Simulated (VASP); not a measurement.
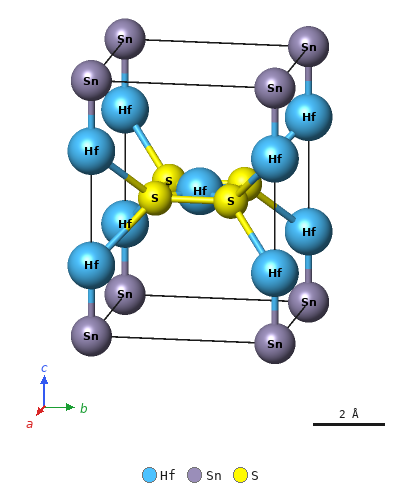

Fig. 1: The input geometry (ball-and-stick view of the cell of the calculation, seen slightly off an axis).

## Run report: Hf₃SnS₄, geometry relaxation (part 1 of 7)

Hf₃SnS₄ (P4/mmm, 8 atoms in the cell), computed with Kohn-Sham DFT of a periodic cell, PBE, VASP PAW PBE potentials, recommended, no spin polarisation (VASP 6.6.1).

The structure was built on a prototype by a generator; it need not be a known phase. The run did not end well.

OSZICAR
```
N       E                     dE             d eps       ncg     rms          rms(c)
DAV:   1     0.724609723543E+03    0.72461E+03   -0.34040E+04   496   0.174E+03
DAV:   2     0.106584807829E+03   -0.61802E+03   -0.60578E+03   544   0.486E+02
DAV:   3     0.179858417334E+02   -0.88599E+02   -0.87218E+02   616   0.152E+02
DAV:   4     0.121775519282E+02   -0.58083E+01   -0.56343E+01   640   0.379E+01
DAV:   5     0.119000038578E+02   -0.27755E+00   -0.27608E+00   704   0.761E+00    0.268E+02
RMM:   6     0.224414721343E+02    0.10541E+02   -0.50257E+01   559   0.201E+01    0.100E+02
RMM:   7     0.228557497076E+02    0.41428E+00   -0.59077E+00   563   0.119E+01    0.431E+01
RMM:   8     0.228040199455E+02   -0.51730E-01   -0.52299E+00   679   0.764E+00    0.874E+00
RMM:   9     0.228440569108E+02    0.40037E-01   -0.59840E-01   564   0.328E+00    0.248E+00
RMM:  10     0.228269556793E+02   -0.17101E-01   -0.24884E-01   706   0.162E+00    0.112E+00
RMM:  11     0.228220666518E+02   -0.48890E-02   -0.72733E-02   634   0.758E-01    0.492E-01
RMM:  12     0.228202967952E+02   -0.17699E-02   -0.23857E-02   662   0.352E-01    0.459E-01
RMM:  13     0.228196488563E+02   -0.64794E-03   -0.86936E-03   589   0.239E-01    0.494E-01
RMM:  14     0.228192919589E+02   -0.35690E-03   -0.52798E-03   480   0.139E-01    0.638E-02
RMM:  15     0.228191207745E+02   -0.17118E-03   -0.17087E-03   352   0.799E-02    0.815E-02
RMM:  16     0.228190402166E+02   -0.80558E-04   -0.96058E-04   336   0.609E-02
   1 F= 0.22819040E+02 E0= 0.22858377E+02  d E =0.228190E+02
       N       E                     dE             d eps       ncg     rms          rms(c)
DAV:   1     0.217812845082E+03    0.19499E+03   -0.28468E+04   896   0.402E+02    0.652E+02
RMM:   2     0.719556394060E+03    0.50174E+03   -0.43162E+03   745   0.381E+02    0.823E+02
RMM:   3     0.125459442678E+03   -0.59410E+03   -0.16366E+03   699   0.215E+02    0.160E+03
RMM:   4     0.869959677763E+03    0.74450E+03   -0.22167E+03   818   0.316E+02    0.163E+03
RMM:   5     0.859720270272E+03   -0.10239E+02   -0.92312E+02   763   0.159E+02    0.242E+03
RMM:   6     0.825188785872E+03   -0.34531E+02   -0.44274E+02   820   0.101E+02    0.287E+03
RMM:   7     0.809471139915E+03   -0.15718E+02   -0.20764E+02   834   0.714E+01    0.298E+03
RMM:   8     0.806705356606E+03   -0.27658E+01   -0.12008E+02   806   0.623E+01    0.290E+03
RMM:   9     0.807708064296E+03    0.10027E+01   -0.76262E+01   805   0.520E+01    0.287E+03
RMM:  10     0.802076814668E+03   -0.56312E+01   -0.62444E+01   797   0.472E+01    0.287E+03
RMM:  11     0.824985934658E+03    0.22909E+02   -0.47947E+01   753   0.461E+01    0.252E+03
RMM:  12     0.882476964434E+03    0.57491E+02   -0.78575E+01   784   0.558E+01    0.140E+03
RMM:  13     0.867859401201E+03   -0.14618E+02   -0.32517E+01   756   0.438E+01    0.144E+03
RMM:  14     0.867888020509E+03    0.28619E-01   -0.24948E+01   839   0.357E+01    0.143E+03
RMM:  15     0.871721769785E+03    0.38337E+01   -0.15998E+01   797   0.339E+01    0.137E+03
RMM:  16     0.869646524042E+03   -0.20752E+01   -0.14459E+01   836   0.314E+01    0.139E+03
RMM:  17     0.873240402103E+03    0.35939E+01   -0.10089E+01   786   0.301E+01    0.136E+03
RMM:  18     0.879932787361E+03    0.66924E+01   -0.28904E+01   764   0.328E+01    0.128E+03
RMM:  19     0.882981222692E+03    0.30484E+01   -0.10723E+00   788   0.289E+01    0.125E+03
RMM:  20     0.904558247865E+03    0.21577E+02   -0.54832E+01   862   0.371E+01    0.928E+02
RMM:  21     0.910764682681E+03    0.62064E+01   -0.43650E+01   818   0.293E+01    0.734E+02
RMM:  22     0.917703944401E+03    0.69393E+01   -0.11400E+01   798   0.280E+01    0.508E+02
RMM:  23     0.923348677079E+03    0.56447E+01   -0.13642E+01   812   0.275E+01    0.369E+02
RMM:  24     0.927224800805E+03    0.38761E+01   -0.29033E+01   881   0.327E+01    0.773E+01
RMM:  25     0.928883680650E+03    0.16589E+01   -0.62608E+00   806   0.252E+01    0.420E+01
RMM:  26     0.927500060211E+03   -0.13836E+01   -0.24953E+01   761   0.256E+01    0.122E+02
RMM:  27     0.925843150799E+03   -0.16569E+01   -0.17425E+01   786   0.221E+01    0.620E+01
RMM:  28     0.925106197555E+03   -0.73695E+00   -0.12577E+01   792   0.203E+01    0.222E+01
RMM:  29     0.925749555084E+03    0.64336E+00    0.27570E-01   800   0.189E+01    0.290E+01
RMM:  30     0.925549973943E+03   -0.19958E+00   -0.46739E+00   810   0.180E+01    0.438E+01
RMM:  31     0.925681961803E+03    0.13199E+00   -0.18742E-01   818   0.171E+01    0.510E+01
RMM:  32     0.925549766204E+03   -0.13220E+00   -0.24955E+00   810   0.165E+01    0.531E+01
RMM:  33     0.925653639151E+03    0.10387E+00   -0.23033E+00   778   0.164E+01    0.373E+01
RMM:  34     0.925424895371E+03   -0.22874E+00   -0.39043E+00   789   0.157E+01    0.432E+01
RMM:  35     0.925336720398E+03   -0.88175E-01   -0.19671E+00   796   0.152E+01    0.373E+01
RMM:  36     0.925264619245E+03   -0.72101E-01   -0.15870E+00   796   0.146E+01    0.421E+01
RMM:  37     0.925300221393E+03    0.35602E-01   -0.21301E-01   743   0.141E+01    0.447E+01
RMM:  38     0.925416969527E+03    0.11675E+00    0.35285E-01   768   0.138E+01    0.428E+01
RMM:  39     0.925637065564E+03    0.22010E+00    0.13251E+00   782   0.136E+01    0.393E+01
RMM:  40     0.925822267663E+03    0.18520E+00    0.11567E+00   734   0.133E+01    0.365E+01
RMM:  41     0.926188033956E+03    0.36577E+00    0.30787E+00   773   0.132E+01    0.340E+01
RMM:  42     0.926266341495E+03    0.78308E-01    0.36107E-01   805   0.129E+01    0.356E+01
RMM:  43     0.926543956653E+03    0.27762E+00    0.20502E+00   765   0.126E+01    0.310E+01
RMM:  44     0.926630084841E+03    0.86128E-01   -0.24130E-01   798   0.126E+01    0.239E+01
RMM:  45     0.926833883895E+03    0.20380E+00    0.10560E+00   799   0.124E+01    0.203E+01
RMM:  46     0.926881128099E+03    0.47244E-01   -0.24959E-01   797   0.121E+01    0.194E+01
RMM:  47     0.927039985978E+03    0.15886E+00    0.69811E-01   790   0.121E+01    0.131E+01
RMM:  48     0.927098018239E+03    0.58032E-01    0.68203E-02   773   0.118E+01    0.149E+01
RMM:  49     0.927236982264E+03    0.13896E+00    0.90246E-01   736   0.116E+01    0.136E+01
RMM:  50     0.927265529186E+03    0.28547E-01   -0.17219E-01   726   0.114E+01    0.157E+01
RMM:  51     0.927390038737E+03    0.12451E+00    0.79879E-01   709   0.113E+01    0.163E+01
RMM:  52     0.927391983754E+03    0.19450E-02   -0.61869E-01   831   0.114E+01    0.102E+01
RMM:  53     0.927523747994E+03    0.13176E+00    0.87359E-01   738   0.110E+01    0.109E+01
RMM:  54     0.927578010610E+03    0.54263E-01    0.12681E-01   716   0.109E+01    0.115E+01
RMM:  55     0.927660907521E+03    0.82897E-01    0.40784E-01   728   0.107E+01    0.130E+01
RMM:  56     0.927654137903E+03   -0.67696E-02   -0.43095E-01   714   0.106E+01    0.142E+01
RMM:  57     0.927717244695E+03    0.63107E-01    0.20534E-01   762   0.105E+01    0.127E+01
RMM:  58     0.927722119516E+03    0.48748E-02   -0.27000E-01   719   0.104E+01    0.134E+01
RMM:  59     0.927777053215E+03    0.54934E-01    0.20809E-01   703   0.102E+01    0.129E+01
RMM:  60     0.927797158316E+03    0.20105E-01   -0.12424E-01   694   0.101E+01
   2 F= 0.92779716E+03 E0= 0.92782501E+03  d E =0.904978E+03
       N       E                     dE             d eps       ncg     rms          rms(c)
DAV:   1    -0.780985221615E+03   -0.17088E+04   -0.87760E+03   864   0.183E+02    0.231E+03
RMM:   2     0.138594110488E+04    0.21669E+04   -0.10991E+03   754   0.124E+02    0.136E+03
RMM:   3     0.366509572394E+04    0.22792E+04    0.27483E+02   819   0.183E+02    0.571E+01
RMM:   4     0.414787559419E+04    0.48278E+03    0.75014E+02   844   0.129E+02    0.373E+01
RMM:   5     0.483572855350E+04    0.68785E+03    0.82644E+02   881   0.124E+02    0.265E+01
RMM:   6     0.500670866668E+04    0.17098E+03    0.54689E+02   881   0.103E+02    0.328E+01
RMM:   7     0.505776370785E+04    0.51055E+02    0.36237E+02   887   0.873E+01    0.831E+01
RMM:   8     0.568913140135E+04    0.63137E+03    0.54062E+02   839   0.126E+02    0.254E+01
RMM:   9     0.571802380471E+04    0.28892E+02    0.22023E+02   854   0.914E+01    0.349E+01
RMM:  10     0.572713977186E+04    0.91160E+01    0.11191E+02   861   0.721E+01    0.537E+01
RMM:  11     0.574977732785E+04    0.22638E+02    0.12803E+02   838   0.656E+01    0.799E+01
RMM:  12     0.576181164983E+04    0.12034E+02    0.89357E+01   832   0.586E+01    0.788E+01
RMM:  13     0.577205621627E+04    0.10245E+02    0.97822E+01   822   0.553E+01    0.490E+01
RMM:  14     0.577695289639E+04    0.48967E+01    0.55422E+01   845   0.500E+01    0.468E+01
RMM:  15     0.578167395469E+04    0.47211E+01    0.50451E+01   865   0.462E+01    0.338E+01
RMM:  16     0.578744010877E+04    0.57662E+01    0.56526E+01   861   0.433E+01    0.278E+01
RMM:  17     0.579244730385E+04    0.50072E+01    0.50687E+01   868   0.407E+01    0.275E+01
RMM:  18     0.579546467107E+04    0.30174E+01    0.36348E+01   837   0.386E+01    0.255E+01
RMM:  19     0.579978248309E+04    0.43178E+01    0.37083E+01   846   0.368E+01    0.231E+01
RMM:  20     0.580349014431E+04    0.37077E+01    0.31314E+01   840   0.354E+01    0.191E+01
RMM:  21     0.580593232284E+04    0.24422E+01    0.24251E+01   846   0.339E+01    0.166E+01
RMM:  22     0.580803410575E+04    0.21018E+01    0.21000E+01   829   0.326E+01    0.163E+01
RMM:  23     0.580994373853E+04    0.19096E+01    0.18482E+01   797   0.316E+01    0.160E+01
RMM:  24     0.581451303068E+04    0.45693E+01    0.36054E+01   824   0.317E+01    0.109E+01
RMM:  25     0.581649613235E+04    0.19831E+01    0.19571E+01   846   0.300E+01    0.419E+00
RMM:  26     0.581767143134E+04    0.11753E+01    0.11429E+01   829   0.288E+01    0.207E+00
RMM:  27     0.581878164191E+04    0.11102E+01    0.10519E+01   815   0.280E+01    0.236E+00
RMM:  28     0.581985020194E+04    0.10686E+01    0.10105E+01   805   0.274E+01    0.253E+00
RMM:  29     0.582083005481E+04    0.97985E+00    0.96324E+00   809   0.267E+01    0.338E+00
RMM:  30     0.582152039929E+04    0.69034E+00    0.69827E+00   822   0.259E+01    0.302E+00
RMM:  31     0.582205001637E+04    0.52962E+00    0.54644E+00   822   0.252E+01    0.208E+00
RMM:  32     0.582241355996E+04    0.36354E+00    0.37683E+00   788   0.246E+01    0.148E+00
RMM:  33     0.582280373677E+04    0.39018E+00    0.40124E+00   791   0.240E+01    0.119E+00
RMM:  34     0.582284146254E+04    0.37726E-01    0.55233E-01   740   0.234E+01    0.120E+00
RMM:  35     0.582308674074E+04    0.24528E+00    0.24233E+00   791   0.231E+01    0.574E-01
RMM:  36     0.582289426121E+04   -0.19248E+00   -0.18217E+00   813   0.225E+01    0.486E-01
RMM:  37     0.582274458976E+04   -0.14967E+00   -0.14076E+00   800   0.220E+01    0.612E-01
RMM:  38     0.582246502010E+04   -0.27957E+00   -0.25947E+00   723   0.215E+01    0.648E-01
RMM:  39     0.582240667514E+04   -0.58345E-01   -0.46501E-01   711   0.210E+01    0.751E-01
RMM:  40     0.582254138697E+04    0.13471E+00    0.14350E+00   704   0.206E+01    0.742E-01
RMM:  41     0.582270098067E+04    0.15959E+00    0.16348E+00   706   0.202E+01    0.851E-01
RMM:  42     0.582280549440E+04    0.10451E+00    0.11013E+00   689   0.198E+01    0.874E-01
RMM:  43     0.582296168490E+04    0.15619E+00    0.15084E+00   771   0.195E+01    0.926E-01
RMM:  44     0.582304529422E+04    0.83609E-01    0.85348E-01   751   0.191E+01    0.927E-01
RMM:  45     0.582316496290E+04    0.11967E+00    0.11756E+00   718   0.188E+01    0.103E+00
RMM:  46     0.582319756714E+04    0.32604E-01    0.36778E-01   686   0.185E+01    0.105E+00
RMM:  47     0.582331341514E+04    0.11585E+00    0.10791E+00   795   0.182E+01    0.111E+00
RMM:  48     0.582327563766E+04   -0.37777E-01   -0.25498E-01   681   0.179E+01    0.114E+00
RMM:  49     0.582331331361E+04    0.37676E-01    0.41897E-01   681   0.176E+01    0.135E+00
RMM:  50     0.582329278831E+04   -0.20525E-01   -0.31757E-01   754   0.173E+01    0.126E+00
RMM:  51     0.582330393826E+04    0.11150E-01    0.37216E-02   726   0.170E+01    0.156E+00
RMM:  52     0.582318009262E+04   -0.12385E+00   -0.11406E+00   672   0.167E+01    0.148E+00
RMM:  53     0.582308040702E+04   -0.99686E-01   -0.95578E-01   675   0.165E+01    0.150E+00
RMM:  54     0.582303030744E+04   -0.50100E-01   -0.49760E-01   662   0.162E+01    0.146E+00
RMM:  55     0.582301896158E+04   -0.11346E-01   -0.10935E-01   670   0.160E+01    0.150E+00
RMM:  56     0.582302026149E+04    0.12999E-02    0.41601E-02   667   0.158E+01    0.151E+00
RMM:  57     0.582305708357E+04    0.36822E-01    0.36276E-01   666   0.156E+01    0.160E+00
RMM:  58     0.582309809367E+04    0.41010E-01    0.40535E-01   674   0.154E+01    0.163E+00
RMM:  59     0.582316368751E+04    0.65594E-01    0.66260E-01   658   0.152E+01    0.171E+00
RMM:  60     0.582318425438E+04    0.20567E-01    0.22780E-01   668   0.150E+01
   3 F= 0.58231843E+04 E0= 0.58232172E+04  d E =0.580037E+04
       N       E                     dE             d eps       ncg     rms          rms(c)
DAV:   1    -0.317993540943E+04   -0.90031E+04   -0.64167E+04   856   0.653E+01    0.144E+02
RMM:   2    -0.110259077257E+04    0.20773E+04   -0.15566E+03   756   0.241E+02    0.877E+01
RMM:   3     0.167475378462E+04    0.27773E+04   -0.72465E+02   801   0.153E+02    0.497E+01
RMM:   4     0.213914345064E+04    0.46439E+03   -0.10176E+02   820   0.112E+02    0.375E+01
RMM:   5     0.309336007499E+04    0.95422E+03    0.12146E+02   837   0.142E+02    0.201E+01
RMM:   6     0.326235726060E+04    0.16900E+03    0.72943E+01   864   0.101E+02    0.187E+01
RMM:   7     0.360352575878E+04    0.34117E+03    0.12375E+02   858   0.103E+02    0.180E+01
RMM:   8     0.371535582335E+04    0.11183E+03    0.99473E+01   863   0.100E+02    0.135E+01
RMM:   9     0.372078483772E+04    0.54290E+01    0.66818E+01   880   0.822E+01    0.131E+01
RMM:  10     0.372258627810E+04    0.18014E+01    0.14456E+01   879   0.733E+01    0.142E+01
RMM:  11     0.372160223170E+04   -0.98405E+00   -0.57107E+00   881   0.667E+01    0.150E+01
RMM:  12     0.372120182762E+04   -0.40040E+00   -0.12915E+01   873   0.622E+01    0.158E+01
RMM:  13     0.372829561593E+04    0.70938E+01    0.40326E+00   864   0.608E+01    0.201E+01
RMM:  14     0.371762833398E+04   -0.10667E+02   -0.20244E+01   851   0.631E+01    0.331E+01
RMM:  15     0.371458121645E+04   -0.30471E+01   -0.25187E+00   863   0.591E+01    0.338E+01
RMM:  16     0.371997070272E+04    0.53895E+01    0.15919E+01   865   0.575E+01    0.314E+01
RMM:  17     0.372250085390E+04    0.25302E+01    0.22063E-01   873   0.543E+01    0.299E+01
RMM:  18     0.372220895002E+04   -0.29190E+00   -0.14946E-01   875   0.517E+01    0.305E+01
RMM:  19     0.372122923641E+04   -0.97971E+00   -0.70037E+00   873   0.495E+01    0.307E+01
RMM:  20     0.372181894326E+04    0.58971E+00   -0.27091E+00   864   0.477E+01    0.298E+01
RMM:  21     0.372194327764E+04    0.12433E+00   -0.40996E-01   866   0.460E+01    0.295E+01
RMM:  22     0.372269280296E+04    0.74953E+00    0.44738E+00   865   0.444E+01    0.296E+01
RMM:  23     0.372282135041E+04    0.12855E+00   -0.10060E+00   866   0.431E+01    0.293E+01
RMM:  24     0.372356791017E+04    0.74656E+00    0.42435E+00   857   0.417E+01    0.297E+01
RMM:  25     0.372355693287E+04   -0.10977E-01   -0.18474E+00   863   0.405E+01    0.299E+01
RMM:  26     0.372279540282E+04   -0.76153E+00   -0.58916E-01   860   0.395E+01    0.306E+01
RMM:  27     0.373093486329E+04    0.81395E+01    0.15417E+01   856   0.381E+01    0.284E+01
RMM:  28     0.373707016944E+04    0.61353E+01    0.39065E+00   860   0.369E+01    0.265E+01
RMM:  29     0.374074629524E+04    0.36761E+01    0.22191E+00   873   0.362E+01    0.244E+01
RMM:  30     0.374250880992E+04    0.17625E+01    0.23891E+00   868   0.355E+01    0.239E+01
RMM:  31     0.374295809061E+04    0.44928E+00   -0.32996E+00   874   0.351E+01    0.249E+01
RMM:  32     0.374325414000E+04    0.29605E+00    0.34160E+00   862   0.342E+01    0.249E+01
RMM:  33     0.374300386961E+04   -0.25027E+00   -0.19622E+00   850   0.333E+01    0.248E+01
RMM:  34     0.374429276928E+04    0.12889E+01    0.29220E+00   865   0.328E+01    0.231E+01
RMM:  35     0.374914690235E+04    0.48541E+01    0.44851E+00   855   0.337E+01    0.199E+01
RMM:  36     0.375382333482E+04    0.46764E+01    0.18581E+01   860   0.333E+01    0.171E+01
RMM:  37     0.375538659398E+04    0.15633E+01    0.62651E+00   869   0.326E+01    0.157E+01
RMM:  38     0.375566536180E+04    0.27877E+00    0.61082E-01   867   0.322E+01    0.161E+01
RMM:  39     0.375604034506E+04    0.37498E+00    0.31711E+00   865   0.319E+01    0.175E+01
RMM:  40     0.375651557152E+04    0.47523E+00    0.30900E+00   862   0.313E+01    0.195E+01
RMM:  41     0.375650458679E+04   -0.10985E-01    0.45373E-01   858   0.308E+01    0.202E+01
RMM:  42     0.375688212122E+04    0.37753E+00    0.12972E+00   860   0.304E+01    0.195E+01
RMM:  43     0.375671282083E+04   -0.16930E+00   -0.17828E+00   858   0.298E+01    0.197E+01
RMM:  44     0.375643287922E+04   -0.27994E+00   -0.30448E+00   849   0.294E+01    0.216E+01
RMM:  45     0.375619618978E+04   -0.23669E+00   -0.89415E-01   860   0.288E+01    0.230E+01
RMM:  46     0.375615341163E+04   -0.42778E-01   -0.25746E-01   854   0.283E+01    0.232E+01
RMM:  47     0.375574737568E+04   -0.40604E+00   -0.20331E+00   867   0.278E+01    0.239E+01
RMM:  48     0.375530826201E+04   -0.43911E+00   -0.42007E+00   866   0.273E+01    0.229E+01
RMM:  49     0.375495800546E+04   -0.35026E+00   -0.38049E+00   858   0.269E+01    0.216E+01
RMM:  50     0.375410497322E+04   -0.85303E+00   -0.75043E+00   856   0.268E+01    0.179E+01
RMM:  51     0.375392700960E+04   -0.17796E+00   -0.23508E+00   862   0.264E+01    0.162E+01
RMM:  52     0.375388305556E+04   -0.43954E-01   -0.41722E+00   855   0.270E+01    0.128E+01
RMM:  53     0.375428500059E+04    0.40195E+00    0.18083E+00   868   0.262E+01    0.129E+01
RMM:  54     0.375480230010E+04    0.51730E+00    0.17195E+00   865   0.260E+01    0.133E+01
RMM:  55     0.375541698536E+04    0.61469E+00    0.30024E+00   868   0.257E+01    0.132E+01
RMM:  56     0.375588204171E+04    0.46506E+00    0.19487E+00   866   0.255E+01    0.131E+01
RMM:  57     0.375619753323E+04    0.31549E+00    0.15013E+00   862   0.252E+01    0.123E+01
RMM:  58     0.375638356311E+04    0.18603E+00    0.15473E+00   864   0.249E+01    0.128E+01
RMM:  59     0.375645764010E+04    0.74077E-01    0.59159E-01   850   0.246E+01    0.131E+01
RMM:  60     0.375629138794E+04   -0.16625E+00   -0.28137E-01   846   0.243E+01
   4 F= 0.37562914E+04 E0= 0.37563032E+04  d E =0.373347E+04
       N       E                     dE             d eps       ncg     rms          rms(c)
DAV:   1    -0.137599965163E+04   -0.51325E+04   -0.42111E+04   888   0.847E+01    0.263E+02
RMM:   2    -0.760132347982E+02    0.13000E+04   -0.13895E+03   715   0.175E+02    0.174E+02
RMM:   3     0.181767281650E+04    0.18937E+04   -0.66698E+02   738   0.967E+01    0.138E+02
RMM:   4     0.180831379980E+04   -0.93590E+01   -0.22706E+02   721   0.435E+01    0.120E+02
RMM:   5     0.213554529242E+04    0.32723E+03   -0.60455E+01   769   0.345E+01    0.772E+01
RMM:   6     0.310749456327E+04    0.97195E+03   -0.11014E+02   815   0.805E+01    0.522E+01
RMM:   7     0.309572233847E+04   -0.11772E+02   -0.65861E+01   891   0.494E+01    0.597E+01
RMM:   8     0.313580358746E+04    0.40081E+02   -0.60235E+01   896   0.421E+01    0.597E+01
RMM:   9     0.360020888670E+04    0.46441E+03    0.16900E+02   898   0.101E+02    0.478E+01
```

Time and hardware: the PBE cell relaxation behind this (8 atoms in its input) lasted 33 min of wall time on one MPI rank of Intel Xeon 6975P-C (Granite Rapids). The command was `mpirun -np 1 vasp_std > vasp.out`. The host was shared with other jobs.
